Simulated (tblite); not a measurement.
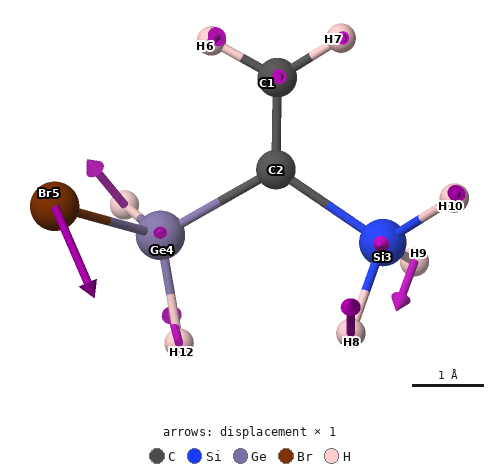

A relaxation of C2H7BrGeSi. The starting structure is drawn; purple arrows show the displacements, at their true length. The two geometries are superimposed by the best rigid fit.

A ball-and-stick model, seen face on.

Theory: GFN2-xTB geometry optimisation, gas phase in tblite 0.8.0. 

Q: What did the optimiser do to the structure, and how much energy did it gain?

A: Over 148 geometry steps the energy falls by 0.220 eV. The atom that moves furthest after the best rigid fit is the Br atom (1.43 Å). Largest moves by element: Br 1.43 Å, H 1.23 Å, Si 0.28 Å, C 0.23 Å, Ge 0.19 Å. Among the contacts that change: Ge–H 1.558 → 1.517 Å, C–Si 1.852 → 1.892 Å, C–Ge 1.939 → 1.964 Å, Br–Ge 2.300 → 2.281 Å. Among the angles between lasting bonds that change: Br–Ge–H 113.2° → 105.3°, C–C–H 117.0° → 122.5°, C–Si–H 112.8° → 107.4°. Among other motions, groups turn about C–Ge by about 55°, C–Si by about 30°. Cost: 1 s on 1 thread of Arm Neoverse V1, on a shared host.
